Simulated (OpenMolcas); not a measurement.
Run report: BHCl$_{2}$, single-point calculation

The run: single-point calculation of BHCl$_{2}$, SMILES ClBCl. Method and program: SOS-MP2/cc-pVDZ, RHF (OpenMolcas 26.06).

The geometry comes from this level: GFN2-xTB.

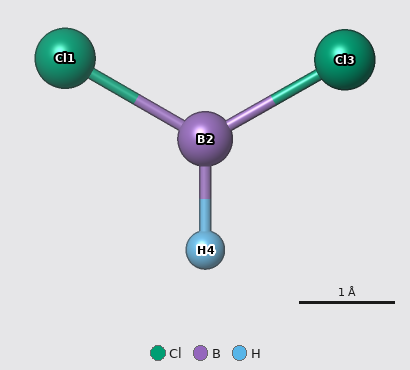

*The structure (ball-and-stick view, seen on its broad side; atoms are numbered from 1 in the order of the input).*

Bond lengths as drawn: B–Cl 1.70 Å and B–H 1.17 Å.

### Input file
```
* BCl2H SOS-MP2
>>> EXPORT MOLCAS_PRINT=2

&GATEWAY
 COORD
 4
 angstrom
 Cl      -1.497150      -0.669100      -0.016060
 B        0.010160       0.117640      -0.055190
 Cl       1.368780      -0.598620       0.674810
 H        0.118210       1.150080      -0.603560
 BASIS=cc-pVDZ
 GROUP=NoSym
 RICD
 CDTHRESHOLD=1e-05

&SEWARD

&SCF
 PRORBITALS=1 1

&MBPT2
 SOSMP2
 FROZEN=11
```

Run on 1 thread of Arm Neoverse V1, 24 GiB of memory available, shared host.

Launched with:
```bash
export MOLCAS_MEM=1860
pymolcas test.inp > test.log
```

### Output
```
--- Start Module: gateway ---

                                              &GATEWAY

                       available to each process: 1.9 GB of memory, 1 thread

++    Symmetry information:
      ---------------------

                    Character Table for C1

                             E
                    a        1  x, y, xy, Rz, z, xz, Ry, yz, Rx, I
--

++    Basis set information:
      ----------------------

      Basis set label: CL.CC-PVDZ.........

      Electronic valence basis set:
      ------------------
      Associated Effective Charge  17.000000 au
      Associated Actual Charge     17.000000 au
      Nuclear Model: Point charge

      Shell  nPrim  nBasis  Cartesian Spherical Contaminant
         s      12       4        X
         p       8       3        X
         d       1       1                 X

      Basis set label: B.CC-PVDZ.........

      Electronic valence basis set:
      ------------------
      Associated Effective Charge   5.000000 au
      Associated Actual Charge      5.000000 au
      Nuclear Model: Point charge

      Shell  nPrim  nBasis  Cartesian Spherical Contaminant
         s       9       3        X
         p       4       2        X
         d       1       1                 X

      Basis set label: CL.CC-PVDZ.........

      Electronic valence basis set:
      ------------------
      Associated Effective Charge  17.000000 au
      Associated Actual Charge     17.000000 au
      Nuclear Model: Point charge

      Shell  nPrim  nBasis  Cartesian Spherical Contaminant
         s      12       4        X
         p       8       3        X
         d       1       1                 X

      Basis set label: H.CC-PVDZ.........

      Electronic valence basis set:
      ------------------
      Associated Effective Charge   1.000000 au
      Associated Actual Charge      1.000000 au
      Nuclear Model: Point charge

      Shell  nPrim  nBasis  Cartesian Spherical Contaminant
         s       4       2        X
         p       1       1        X
--

++    Molecular structure info:
      -------------------------

                    ************************************************
                    **** Cartesian Coordinates / bohr, angstrom ****
                    ************************************************

     Center  Label                x              y              z                     x              y              z
        1      CL1             -2.829203      -1.264416      -0.030349             -1.497150      -0.669100      -0.016060
        2      B2               0.019200       0.222307      -0.104294              0.010160       0.117640      -0.055190
        3      CL3              2.586619      -1.131228       1.275206              1.368780      -0.598620       0.674810
        4      H4               0.223385       2.173336      -1.140563              0.118210       1.150080      -0.603560

                    ***************************************
                    *    InterNuclear Distances / bohr    *
                    ***************************************

               1 CL1           2 B2            3 CL3           4 H4
    1 CL1      0.000000
    2 B2       3.213909        0.000000
    3 CL3      5.572553        3.213522        0.000000
    4 H4       4.729589        2.218571        4.726623        0.000000

                    *******************************************
                    *    InterNuclear Distances / angstrom    *
                    *******************************************

               1 CL1           2 B2            3 CL3           4 H4
    1 CL1      0.000000
    2 B2       1.700728        0.000000
    3 CL3      2.948868        1.700522        0.000000
    4 H4       2.502790        1.174017        2.501221        0.000000
--

            Nuclear Potential Energy            114.20434183 au

--- Stop Module: gateway /rc=_RC_ALL_IS_WELL_ ---

--- Start Module: seward ---

                                              &SEWARD

                       available to each process: 1.9 GB of memory, 1 thread

               SEWARD will generate:
                  Multipole Moment integrals up to order  2
                  Kinetic Energy integrals
                  Nuclear Attraction integrals (point charge)
                  One-Electron Hamiltonian integrals
                  Velocity integrals
                  Orbital angular momentum around ( -0.0982  -0.9656   0.5031 )
                  Velocity quadrupole around ( -0.0982  -0.9656   0.5031 )
                  RI decomposed two-electron repulsion integrals stored Cholesky style
                   - acCD auxiliary basis
                   - CD Threshold:   1.00E-05

                   Integrals are discarded if absolute value <: 1.00E-14
                   Integral cutoff threshold is set to       <: 1.00E-16

            Nuclear Potential Energy            114.20434183 au

      Basis set specifications :
      Symmetry species         a
      Basis functions           55

--- Stop Module: seward /rc=_RC_ALL_IS_WELL_ ---

--- Start Module: scf ---

                                                &SCF

                       available to each process: 1.9 GB of memory, 1 thread

++    Input section:
      --------------

      Header of the integral files:

      Cartesian coordinates in angstrom:
      -----------------------------------------------------
      No.  Label        X            Y            Z
      -----------------------------------------------------
       1   CL1       -1.49715000  -0.66910000  -0.01606000
       2   B2         0.01016000   0.11764000  -0.05519000
       3   CL3        1.36878000  -0.59862000   0.67481000
       4   H4         0.11821000   1.15008000  -0.60356000
      -----------------------------------------------------
      Nuclear repulsion energy =  114.20434183
--

++    Orbital specifications:
      -----------------------

      Symmetry species               1
                                     a
      Frozen orbitals                0
      Occupied orbitals             20
      Secondary orbitals            35
      Deleted orbitals               0
      Total number of orbitals      55
      Number of basis functions     55
--

      Molecular charge                           0.000

++    Optimization specifications:
      ----------------------------

      SCF Algorithm: LK-RI/DF
      LK screening threshold:                     4.50E-02
      Local-Exchange (LK) algorithm.
       - the density matrix is decomposed
      The actual AO density is used
      Number of density matrices in core                 5
      Maximum number of NDDO SCF iterations            400
      Maximum number of HF SCF iterations              400
      Threshold for SCF energy change             1.00E-09
      Threshold for density matrix                1.00E-04
      Threshold for Fock matrix                   1.50E-04
      Threshold for linear dependence             1.00E-09
      Threshold at which DIIS is turned on        1.50E-01
      Maximum depth in the DIIS procedure                5
      Maximum depth in the BFGS Hessian update          30
      Threshold at which QNR/C2DIIS is turned on  7.50E-02
      Threshold for Norm(delta) (QNR/C2DIIS)      1.00E-03
      All orbitals punched on: SCFORB
--

      Input vectors read from INPORB
      Orbital file label: *Guess orbitals

++ Convergence information
                                   SCF        iterations: Energy and convergence statistics

Iter     Tot. SCF        One-elec.       Two-elec.     Energy      Max Dij or  Max Fij      DNorm      TNorm      AccCon     Time
         Energy          Energy          Energy        Change      Delta Norm                                                in Sec.
   1  -944.126646429 -1527.308090122   468.977101864   0.00E+00    2.91E-01*   1.08E-01*    8.93E+00   1.51E+02   None         0.
   2  -944.309289902 -1532.129945573   473.616313842  -1.83E-01*   1.87E-01*   6.88E-02*    9.85E+00   1.52E+02   EDIIS        0.
   3  -944.340426879 -1531.122925669   472.578156962  -3.11E-02*   7.61E-02*   3.86E-02*    9.49E+00   1.52E+02   EDIIS        0.
   4  -944.347794507 -1531.317628832   472.765492496  -7.37E-03*   2.11E-02*   1.08E-02*    9.69E+00   1.52E+02   c2DIIS       0.
   5  -944.350288491 -1531.317339253   472.762708933  -2.49E-03*   5.30E-03*   2.12E-03*    9.64E+00   1.52E+02   QNRc2DIIS    0.
   6  -944.350355077 -1531.305053033   472.750356127  -6.66E-05*   4.83E-03*   1.37E-03*    9.65E+00   1.52E+02   QNRc2DIIS    0.
   7  -944.350371102 -1531.312416625   472.757703694  -1.60E-05*   5.57E-04    2.21E-04*    9.66E+00   1.52E+02   QNRc2DIIS    0.
   8  -944.350371842 -1531.311889720   472.757176050  -7.40E-07*   1.80E-04    3.73E-05     9.66E+00   1.52E+02   QNRc2DIIS    0.
   9  -944.350371887 -1531.310974404   472.756260689  -4.53E-08*   1.96E-05    6.83E-06     9.66E+00   1.52E+02   QNRc2DIIS    0.
  10  -944.350371888 -1531.311483661   472.756769944  -8.34E-10    3.85E-06    1.43E-06     9.66E+00   1.52E+02   QNRc2DIIS    0.

       Convergence after  10 Iterations
--

 *****************************************************************************************************************************
 *                                             SCF/KS-DFT Program, Final results                                             *
 *                                                       Final Results                                                       *
 *****************************************************************************************************************************

::    Total SCF energy                               -944.3503718878
      One-electron energy                           -1531.3114836608
      Two-electron energy                             472.7567699441
      Nuclear repulsion energy                        114.2043418289
      Kinetic energy (interpolated)                   944.6454602581
      Virial theorem                                    0.9996876200
      Total spin, S(S+1)                                0.0000000000
      Total spin, S                                     0.0000000000
      Max non-diagonal density matrix element           0.0000029884
      Max non-diagonal Fock matrix element              0.0000002798

      All orbitals with orbital energies smaller than  E(LUMO)+0.5 are printed

++    Molecular orbitals:
      -------------------

      Title: SCF orbitals

      Molecular orbitals for symmetry species 1: a

          Orbital            1         2         3         4         5         6         7         8         9        10
          Energy         -104.8447 -104.8446  -10.5749  -10.5749   -8.0421   -8.0421   -8.0397   -8.0396   -8.0391   -8.0391
          Occ. No.          2.0000    2.0000    2.0000    2.0000    2.0000    2.0000    2.0000    2.0000    2.0000    2.0000

          Orbital           11        12        13        14        15        16        17        18        19        20
          Energy           -7.7167   -1.1621   -1.1135   -0.7107   -0.6055   -0.5850   -0.5288   -0.4728   -0.4617   -0.4614
          Occ. No.          2.0000    2.0000    2.0000    2.0000    2.0000    2.0000    2.0000    2.0000    2.0000    2.0000

          Orbital           21        22        23        24        25        26        27        28
          Energy            0.0853    0.2383    0.2450    0.3033    0.3866    0.4157    0.4399    0.4410
          Occ. No.          0.0000    0.0000    0.0000    0.0000    0.0000    0.0000    0.0000    0.0000

--

++    Molecular charges:
      ------------------

      Mulliken charges per centre and basis function type
      ---------------------------------------------------

                CL1     B2      CL3     H4
      1s       2.0000  2.0017  2.0000  1.3385
      2s       2.0064  1.3434  2.0064  0.0000
      2px      2.0000  0.7953  2.0000  0.0000
      2pz      1.9999  0.5206  2.0000  0.0000
      2py      1.9999  0.9234  1.9999  0.0000
      3s       1.9066  0.0000  1.9065  0.0000
      3px      1.6338  0.0000  1.6864  0.0000
      3pz      1.8546  0.0000  1.7887  0.0000
      3py      1.8314  0.0000  1.8447  0.0000
      *s      -0.0321 -0.4711 -0.0321 -0.3280
      *px     -0.0998 -0.1933 -0.0788  0.0013
      *pz      0.0038 -0.1224 -0.0225  0.0041
      *py     -0.0301 -0.2440 -0.0248  0.0123
      *d2+     0.0085  0.0614  0.0064  0.0000
      *d1+     0.0040  0.0477  0.0088  0.0000
      *d0      0.0047  0.0207  0.0031  0.0000
      *d1-     0.0011  0.0205  0.0028  0.0000
      *d2-     0.0116  0.0590  0.0089  0.0000
      Total   17.1045  4.7628 17.1044  1.0283

      N-E     -0.1045  0.2372 -0.1044 -0.0283

      Total electronic charge=   40.000000

      Total            charge=   -0.000000
--

++    Molecular properties:
      ---------------------

      Charge (e):
                      =   -0.0000
      Dipole Moment (debye):
      Origin of the operator (angstrom)=   -0.0520   -0.5110    0.2662
                   X=  5.7553E-02               Y=  6.1095E-01               Z= -3.0130E-01           Total=  6.8364E-01
      Quadrupole Moment (debye*angstrom):
      Origin of the operator (angstrom)=   -0.0520   -0.5110    0.2662
                  XX= -3.2785E+01              XY= -1.1501E-01              XZ= -5.2261E-01              YY= -3.1023E+01
                  YZ=  2.8857E-01              ZZ= -3.0777E+01
      In traceless form (debye*angstrom)
                  XX= -1.8845E+00              XY= -1.7252E-01              XZ= -7.8391E-01              YY=  7.5804E-01
                  YZ=  4.3285E-01              ZZ=  1.1264E+00
--

--- Stop Module: scf /rc=_RC_ALL_IS_WELL_ ---

--- Start Module: mbpt2 ---

                                               &MBPT2

                       available to each process: 1.9 GB of memory, 1 thread

WARNING!
Default frozen orbitals as non valence orbitals is overwritten by user input.
Default values:  11

      Cartesian coordinates in angstrom:
      -----------------------------------------------------
      No.  Label        X            Y            Z
      -----------------------------------------------------
       1   CL1       -1.49715000  -0.66910000  -0.01606000
       2   B2         0.01016000   0.11764000  -0.05519000
       3   CL3        1.36878000  -0.59862000   0.67481000
       4   H4         0.11821000   1.15008000  -0.60356000
      -----------------------------------------------------
      Nuclear repulsion energy =  114.20434183

      Contents of RUNFILE file:
      -------------------------

      Symmetry species                           1
                                                 a
      Number of basis functions                 55
      Frozen occupied orbitals                  11
      Active occupied orbitals                   9
      Active external orbitals                  35
      Deleted external orbitals                  0

      Reference numbers of frozen occupied orbitals according to the original input sequence
      symmetry species 1                        1  2  3  4  5  6  7  8  9 10 11

      Energies of the active occupied orbitals

      symmetry species 1                    -1.162120     -1.113469     -0.710738     -0.605507     -0.584997
                                            -0.528750     -0.472817     -0.461670     -0.461411

      Energies of the active external orbitals

      symmetry species 1                     0.085275      0.238251      0.244984      0.303316      0.386639
                                             0.415659      0.439921      0.441023      0.606649      0.636964
                                             0.670177      0.698072      0.739602      0.788605      0.794940
                                             0.798985      0.866777      0.907920      0.947434      0.966717
                                             0.988613      1.056701      1.094341      1.131296      1.152220
                                             1.258917      1.266042      1.364271      1.422211      1.614283
                                             1.636093      1.820820      1.896372      2.186047      2.584952

      ********************************************************************************************************
      *                                               Results                                                *
      ********************************************************************************************************

       Opposite-Spin (OS) scaling factor    =        1.3000000000
       SCF energy                           =     -944.3503718878 a.u.
       SOS 2nd-order correlation energy     =       -0.3350002618 a.u.

       Total SOS-MP2 energy                 =     -944.6853721495 a.u.

::    Total MBPT2 energy                             -944.6853721495

       Zeroth-order energy (E0)             =     -471.5936019437 a.u.

       Shanks-type energy S1(E)             =     -944.6856097025 a.u.

--- Stop Module: mbpt2 /rc=_RC_ALL_IS_WELL_ ---

.##################.
.# Happy landing! #.
.##################.

    Timing: Wall=1.90 User=1.64 System=0.25
```

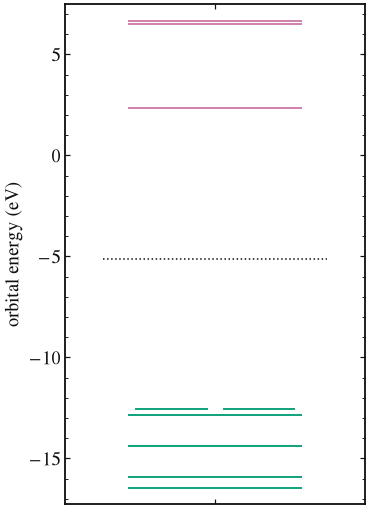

*Orbital energies near the frontier (SCF reference); the dotted line parts filled from empty levels, and levels within 0.02 eV of each other stand side by side.*

Highest filled −12.56 eV, lowest empty 2.32 eV, 14.88 eV apart.

### Results in brief

- outcome: converged
- total energy: −944.685372 hartree
- SCF energy: −944.350372 hartree
- correlation energy: −0.335000 hartree
- basis functions: 55
- HOMO of the SCF reference: −12.56 eV
- LUMO of the SCF reference: 2.32 eV
- wall time: 2.1 s
- peak memory: 0.22 GiB

### Remarks

Settings noted for this run: cdthr set to 1e-05 (from default).
